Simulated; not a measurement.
# A GaN/AlN heterostructure: alignment and tunnelling, part 2 of 6

Wanted: offsets, T(E) and decay with thickness for GaN/AlN. The lead is GaN zinc blende(111) and the layer set into it AlN zinc blende(111), on a common net of side 3.164 Å (-1.7 % and +1.7 % against typed lattice constants near PBE's). Layer spacings come from each crystal relaxed along the normal on that net, and the joins take bond lengths estimated from both crystals. The first steps treat the bulk crystals alone. r2SCAN has lattice constants of its own, so the true strain differs. A measured valence offset exists (0.60 eV, GaN higher) and is compared at the end.

r2SCAN DFT, plane waves, PAW files (the session's first sound run).

So far. Step 3 (Band edges, strain -0.0166, crystal GaN zinc …): The searched edges give 2.20 eV, as on the mesh.

**4. Relaxing along the normal, strain 0.0169, crystal AlN zinc blende(111)**

System of this step: AlN. Symmetry: R3m, No. 160, trigonal system. Conventional cell: a = 3.164 Å, b = 3.164 Å, c = 7.531 Å, α = 90.00°, β = 90.00°, γ = 120.00°. Nearest to Al lie 4 N at 1.88 to 1.93 Å. N has 4 Al at 1.88 to 1.93 Å nearest. Farther neighbours and most contacts between anions are not listed.

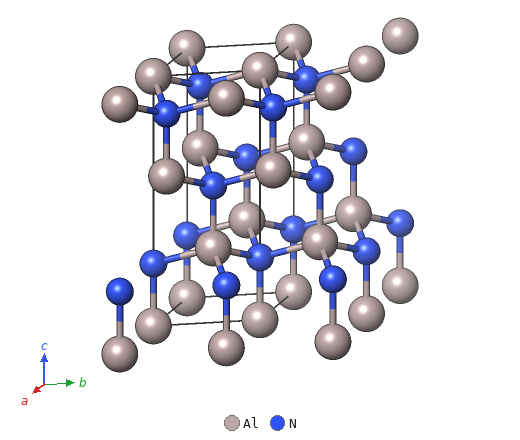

The cell of this step (aluminium light grey, nitrogen blue). Bonds to atoms that aren't drawn are left out. 2×2×1 cells are drawn. Some periodic images of atoms are drawn too.

The crystal is held to the common net and relaxed along the normal.

The input, input.yaml:

```yaml
crystal:
  lattice:
    - [3.164, 0.0, 0.0]
    - [-1.582, 2.7401043776, 0.0]
    - [0.0, 0.0, 7.5306101583]
  atoms:
    - { symbol: Al, position: [0.0, 0.0, 0.0] }
    - { symbol: "N", position: [0.0, 0.0, 0.25] }
    - { symbol: Al, position: [0.3333333333, 0.6666666667, 0.3333333333] }
    - { symbol: "N", position: [0.3333333333, 0.6666666667, 0.5833333333] }
    - { symbol: Al, position: [0.6666666667, 0.3333333333, 0.6666666667] }
    - { symbol: "N", position: [0.6666666667, 0.3333333333, 0.9166666667] }
kpoints:
  mp_grid: { grid: [8, 8, 4] }
scf:
  occupations: { method: fixed }
  max_iter: 120
hamiltonian:
  xc: r2scan
output: {}
relax:
  f_tol: 0.01
  max_steps: 40
  cell: { fix: [a, b, angles] }
```

Run with:

```
$ dft run input.yaml --threads 4 --pin off --max-ram 16384MiB --backend cpu --events-out ev --progress --plain --runs-dir out
```

Numbers of over 12 decimals in the logs are rounded to 6 here.

Output:

```text
[...]
Crystal: 6 atoms, lattice volume = 65.288 Å³
Basis set: ecut = 500 eV, 1623 PW (Γ), exchange–correlation on 96×96×240 points (64 copies of the dense FFT grid, shifted against one another)
Bands: 18, of which v1, the nominal top of the filled ones, is band 12 counted from 1 (11 counted from 0)
Symmetry: 18 space group operations
[...]
k-points: 35 of 256 (time reversal used)
[...]
SCF iter   1: F=—  HF=-2784.995563 eV  |F-HF|=—  |Δ(HF+E_count)|=         —  Δρ=6.89e-3  dr2=3.42e-2  dr2_τ=4.19e-1  ethr=1.77e-3  ⟨swp⟩=4.8  Hψ=3030  notcnv=0  defer=131
[...]
SCF iter   7: F=-2785.192369 eV  HF=-2785.192369 eV  |F-HF|=5.62e-9  |Δ(HF+E_count)|=   6.76e-9  Δρ=3.78e-6  dr2=1.14e-8  dr2_τ=2.93e-10  ethr=4.17e-10  ⟨swp⟩=4.0  Hψ=1737  notcnv=0
SCF 1 converged in 7 iterations: F = -2785.192369 eV  dr2 = 1.14e-8
[...]
relax step   1: F+E_penalty+E_count = -2785.19236882 eV  Δ(F+E_penalty+E_count) = +0.000e0 eV  max|allowed force component| = 2.510e-1 eV/Å  Δτ_max = 0.0000 Å  P = -7.998 GPa  Ω = 65.288 Å³  fix = [a, b, alpha, beta, gamma]  reactions: a -12.068, b -12.068 GPa  (7 SCF iters, dr2 threshold 1.00e-7 eV, accepted)
Crystal: 6 atoms, lattice volume = 65.084 Å³
[...]
SCF iter   4: F=-2785.196863 eV  HF=-2785.196862 eV  |F-HF|=4.97e-8  |Δ(HF+E_count)|=   1.53e-6  Δρ=3.41e-5  dr2=3.55e-7  dr2_τ=2.49e-8  ethr=2.50e-9  ⟨swp⟩=2.8  Hψ=2164  notcnv=0
SCF 2 converged in 4 iterations: F = -2785.196863 eV  dr2 = 3.55e-7
[...]
relax step   2: F+E_penalty+E_count = -2785.19686253 eV  Δ(F+E_penalty+E_count) = -4.494e-3 eV  max|allowed force component| = 1.610e-1 eV/Å  Δτ_max = 0.0042 Å  P = -7.488 GPa  Ω = 65.084 Å³  energy of the carried Pulay correction = +4.712e-5 eV  fix = [a, b, alpha, beta, gamma]  reactions: a -11.737, b -11.737 GPa  (4 SCF iters, dr2 threshold 6.00e-7 eV, accepted)
Crystal: 6 atoms, lattice volume = 65.183 Å³
[...]
SCF iter   5: F=-2785.199256 eV  HF=-2785.199256 eV  |F-HF|=1.35e-8  |Δ(HF+E_count)|=   3.27e-7  Δρ=8.54e-6  dr2=2.38e-8  dr2_τ=1.54e-9  ethr=2.50e-9  ⟨swp⟩=4.0  Hψ=1825  notcnv=0
SCF 3 converged in 5 iterations: F = -2785.199256 eV  dr2 = 2.38e-8
relax step   3: F+E_penalty+E_count = -2785.19925640 eV  Δ(F+E_penalty+E_count) = -2.394e-3 eV  max|allowed force component| = 3.051e-2 eV/Å  Δτ_max = 0.0061 Å  P = -7.895 GPa  Ω = 65.183 Å³  energy of the carried Pulay correction = +2.421e-5 eV  fix = [a, b, alpha, beta, gamma]  reactions: a -11.489, b -11.489 GPa  (5 SCF iters, dr2 threshold 6.00e-7 eV, accepted)
[...]
relax step   4: F+E_penalty+E_count = -2785.19951524 eV  Δ(F+E_penalty+E_count) = -2.588e-4 eV  max|allowed force component| = 4.597e-4 eV/Å  Δτ_max = 0.0006 Å  P = -7.649 GPa  Ω = 65.101 Å³  energy of the carried Pulay correction = +4.302e-5 eV  fix = [a, b, alpha, beta, gamma]  reactions: a -11.471, b -11.471 GPa  (4 SCF iters, dr2 threshold 6.00e-7 eV, accepted)
[...]
SCF iter   4: F=-2785.199476 eV  HF=-2785.199476 eV  |F-HF|=9.55e-12  |Δ(HF+E_count)|=  6.01e-10  Δρ=1.98e-7  dr2=1.21e-11  dr2_τ=1.39e-12  ethr=1.00e-12  ⟨swp⟩=3.0  Hψ=2479  notcnv=0
SCF 5 converged in 4 iterations: F = -2785.199476 eV  dr2 = 1.21e-11
relax step   5: F+E_penalty+E_count = -2785.19947639 eV  Δ(F+E_penalty+E_count) = +3.885e-5 eV  max|allowed force component| = 4.018e-4 eV/Å  Δτ_max = 0.0000 Å  P = -7.650 GPa  Ω = 65.101 Å³  fix = [a, b, alpha, beta, gamma]  reactions: a -11.471, b -11.471 GPa  stress off target by 7.13e-3 GPa on what of the cell is left free  SCF on the basis re-selected at this cell (its energy is not comparable with the rows above)  (4 SCF iters)
[...]
SCF converged after 4 iterations
Free energy (F): -2785.199476 eV
[...]
Internal energy: -2785.199476 eV  (E = F + TS)
E sigma→0 (E₀):  -2785.199476 eV
Fermi energy:    6.453882 eV
[...]
--- Forces (eV/Å), atoms counted from 1 ---
  atom   1  Al     0.00000000    -0.00000000    -0.00040009
  atom   2  N      0.00000000     0.00000000     0.00040355
  atom   3  Al     0.00000000    -0.00000000    -0.00040009
  atom   4  N      0.00000000     0.00000000     0.00040355
  atom   5  Al     0.00000000    -0.00000000    -0.00040009
  atom   6  N      0.00000000     0.00000000     0.00040355
  max |Σ_I F_I| component: 1.04e-5 eV/Å
--- Stress (GPa, compression-positive) ---
      -11.470941       0.000000      -0.000000
        0.000000     -11.470941       0.000000
       -0.000000      -0.000000      -0.007132
  P = ⅓ Tr σ = -7.6497 GPa (-76.497 kbar)
--- Relaxed structure (4 steps of the walk, 4 accepted, 1 SCFs on fresh bases) ---
[...]
cell:  # Å, volume = 65.1015 Å³
    - [3.164000, 0, 0]
    - [-1.582000, 2.740104, 0]
    - [0, 0, 7.509090]
  atoms:
    - { symbol: Al, position: [-2.2522173063639136e-19, 0, -0.00127849] }
    - { symbol: N, position: [2.2522173063639126e-19, 0, 0.251278] }
    - { symbol: Al, position: [0.333333, 0.666667, 0.332055] }
    - { symbol: N, position: [0.333333, 0.666667, 0.584612] }
    - { symbol: Al, position: [0.666667, 0.333333, 0.665388] }
    - { symbol: N, position: [0.666667, 0.333333, 0.917945] }
```

It took 6.8 s on 4 threads of Arm Neoverse V2, shared host; peak memory 0.52 GiB; 25 s of CPU time.

Relaxation path:

```
step  energy less that of the first step (eV)  largest force component (eV/Å)  pressure (GPa)  volume (Å³)
   1                                   0.0000                          0.2510           -8.00        65.29
   2                                  -0.0045                          0.1610           -7.49        65.08
   3                                  -0.0069                          0.0305           -7.89        65.18
   4                                  -0.0071                          0.0005           -7.65        65.10
  5*                                  -0.0071                          0.0004           -7.65        65.10
```

Relaxation steps marked * repeat the geometry before them on a plane-wave basis chosen anew for their cell, so energy and pressure can jump there.

Forces are held to the 18 operations that the run works with; a distortion that breaks them can't arise in this run.

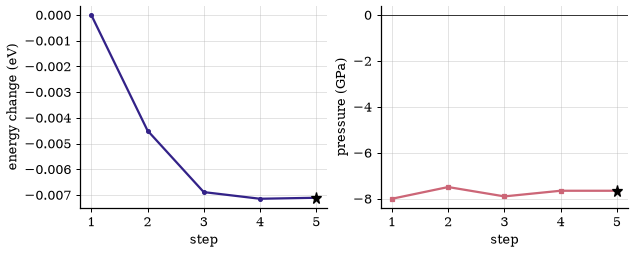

Energy and pressure along the relaxation. Stars mark steps on a basis chosen anew.

```
conventional cell, symmetrised  before  after  change
                         a (Å)   3.164  3.164  +0.0 %
                         b (Å)   3.164  3.164  +0.0 %
                         c (Å)   7.531  7.509  -0.3 %
              volume (Å³/atom)   10.88  10.85  -0.3 %
```

Final coordinates:

```xyz
6
Lattice="3.1640 0.0000 0.0000 -1.5820 2.7401 0.0000 0.0000 0.0000 7.5091" Properties=species:S:1:pos:R:3 pbc="T T T"
Al    0.0000    0.0000   -0.0096
N     0.0000    0.0000    1.8869
Al    0.0000    1.8267    2.4934
N     0.0000    1.8267    4.3899
Al    1.5820    0.9134    4.9965
N     1.5820    0.9134    6.8929
```

Numbers from this step:

- free energy: -2785.1995 eV
- Fermi energy: 6.454 eV
- pressure: -7.650 GPa

The relaxation ends with a largest force component of 4.0e-4 eV/Å.

**5. Band edges, strain 0.0169, crystal AlN zinc blende(111)**

The band edges of the next crystal.

The input, input.yaml:

```yaml
crystal:
  lattice:
    - [3.164, 0.0, 0.0]
    - [-1.582, 2.7401043776, 0.0]
    - [0.0, 0.0, 7.50909048]
  atoms:
    - { symbol: Al, position: [0.0, 0.0, -0.0012784909] }
    - { symbol: "N", position: [0.0, 0.0, 0.2512784909] }
    - { symbol: Al, position: [0.3333333333, 0.6666666667, 0.3320548425] }
    - { symbol: "N", position: [0.3333333333, 0.6666666667, 0.5846118242] }
    - { symbol: Al, position: [0.6666666667, 0.3333333333, 0.6653881758] }
    - { symbol: "N", position: [0.6666666667, 0.3333333333, 0.9179451575] }
kpoints:
  mp_grid: { grid: [12, 12, 4] }
  band_path: { path: [VBM, CBM], npoints: 24 }
scf:
  occupations: { method: fixed }
  max_iter: 120
hamiltonian:
  xc: r2scan
output:
  eigenvalues: true
checkpoint:
  write: AlN.run
  compress: false
  write_wavefunctions: false
```

Output:

```text
[...]
Crystal: 6 atoms, lattice volume = 65.101 Å³
Basis set: ecut = 500 eV, 1623 PW (Γ), exchange–correlation on 96×96×240 points (64 copies of the dense FFT grid, shifted against one another)
Bands: 18, of which v1, the nominal top of the filled ones, is band 12 counted from 1 (11 counted from 0)
Symmetry: 18 space group operations
[...]
k-points: 69 of 576 (time reversal used)
[...]
SCF iter   1: F=—  HF=-2785.001720 eV  |F-HF|=—  |Δ(HF+E_count)|=         —  Δρ=6.90e-3  dr2=3.41e-2  dr2_τ=4.21e-1  ethr=1.77e-3  ⟨swp⟩=4.7  Hψ=5982  notcnv=0  defer=253
[...]
SCF iter   7: F=-2785.199587 eV  HF=-2785.199587 eV  |F-HF|=4.06e-9  |Δ(HF+E_count)|=   6.07e-9  Δρ=3.39e-6  dr2=9.07e-9  dr2_τ=1.95e-10  ethr=4.17e-10  ⟨swp⟩=2.0  Hψ=2346  notcnv=0
SCF 1 converged in 7 iterations: F = -2785.199587 eV  dr2 = 9.07e-9
[...]
SCF converged after 7 iterations
Free energy (F): -2785.199587 eV
[...]
Internal energy: -2785.199587 eV  (E = F + TS)
E sigma→0 (E₀):  -2785.199587 eV
Fermi energy:    6.453761 eV
[...]
--- Band table (eV; the first three rows and the last of 69) ---
  k-point 0: bands = [... 8 lower, 5.7884, 6.2148, 6.2148, 6.4538, 10.7431, 13.5028, 13.5028, 17.4373, ... 2 higher]
  k-point 1: bands = [... 8 lower, 5.9204, 5.9204, 6.1727, 6.1727, 11.2205, 12.9699, 13.7685, 16.9762, ... 2 higher]
  k-point 2: bands = [... 8 lower, 6.0621, 6.0621, 6.0621, 6.0621, 12.1454, 12.1454, 13.8470, 16.8087, ... 2 higher]
  k-point 68: bands = [... 8 lower, 3.4598, 4.7450, 4.7450, 4.7450, 13.4137, 13.4137, 13.4137, 17.1220, ... 2 higher]
```

Run time: 7.8 s. Hardware: 4 threads; peak memory 0.53 GiB.

This step gave:

* free energy: -2785.1996 eV
* gap on the k-mesh: 3.729 eV
* gap on path: 3.729 eV, by band count; negative where bands overlap
* edge places on path: 0, 1.147 1/A along the path

Electronic bands along the path, in eV, zero at the Fermi level (highest filled level under fixed occupations); v1 is the highest filled band, c1 the lowest empty one:

```
point     v4     v3     v2     v1    c1    c2    c3
  VBM  -0.67  -0.24  -0.24   0.00  4.29  7.05  7.05
  CBM  -1.64  -1.64  -1.07  -1.07  3.73  7.56  7.56
```

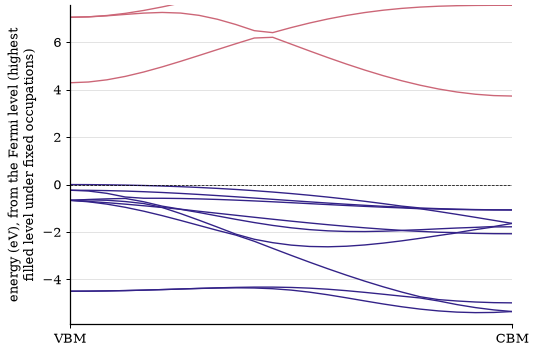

Electronic bands along the path; lines of filled and empty bands in two colours.

The searched edges give 3.73 eV, as on the mesh.

(Part 2 of 6 ends here.)

[Logs are printed without paths, hosts, clocks, repeated set-up lines and the standing remarks that a program may print on its own settings, such as how far it seeks lower states.]

[Hosts, paths, dates, database ids (printed as entryN), source tags and the programs' standing remarks are cut or masked in the printed files.]
